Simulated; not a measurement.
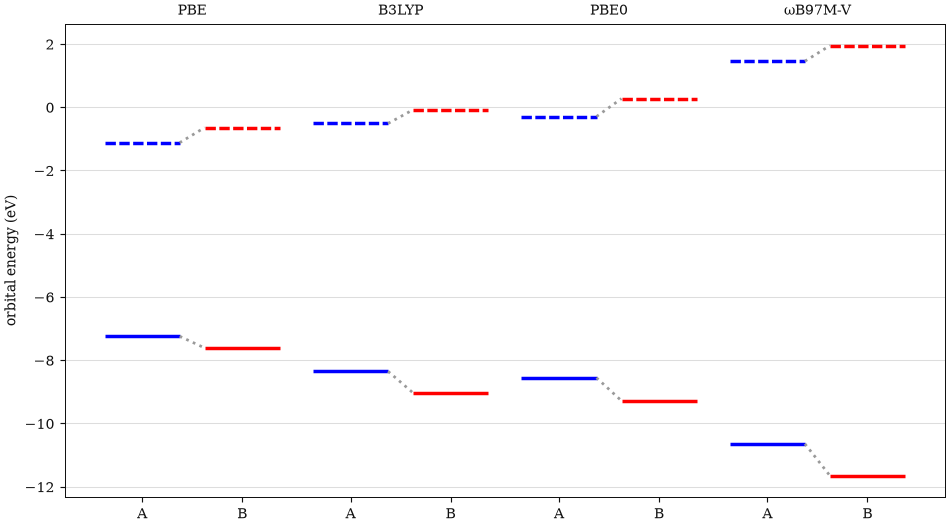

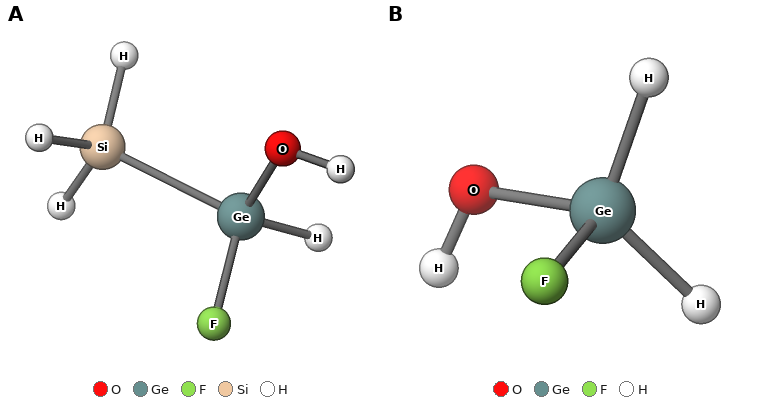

One change: A, GeSiH₅OF (SMILES [OH][Ge@@H]([F])[SiH3]), becomes B, GeH₃OF (SMILES [OH][GeH2][F]). SiH₃ on Ge is replaced by H. HOMO (solid) and LUMO (dashed) computed in def2-TZVPP at PBE0-D4/def2-TZVP geometries, both minima by their frequencies, gas phase. Empty levels above zero depend strongly on the basis.

Question: What does the change do to HOMO and LUMO?

Answer: PBE: the HOMO falls by 0.37 eV, the LUMO rises by 0.48 eV, and the separation goes from 6.12 to 6.97 eV. B3LYP: the HOMO falls by 0.68 eV, the LUMO rises by 0.43 eV, and the separation goes from 7.84 to 8.96 eV. PBE0: the HOMO falls by 0.73 eV, the LUMO rises by 0.57 eV, and the separation goes from 8.26 to 9.56 eV. ωB97M-V: the HOMO falls by 1.01 eV, the LUMO rises by 0.49 eV, and the separation goes from 12.10 to 13.60 eV.

Question: Do the functionals agree on the effect?

Answer: They agree on the direction for both levels; the HOMO shift lies between −1.01 and −0.37 eV and the LUMO shift between 0.43 and 0.57 eV, while the separations themselves differ by up to 6.6 eV between functionals.
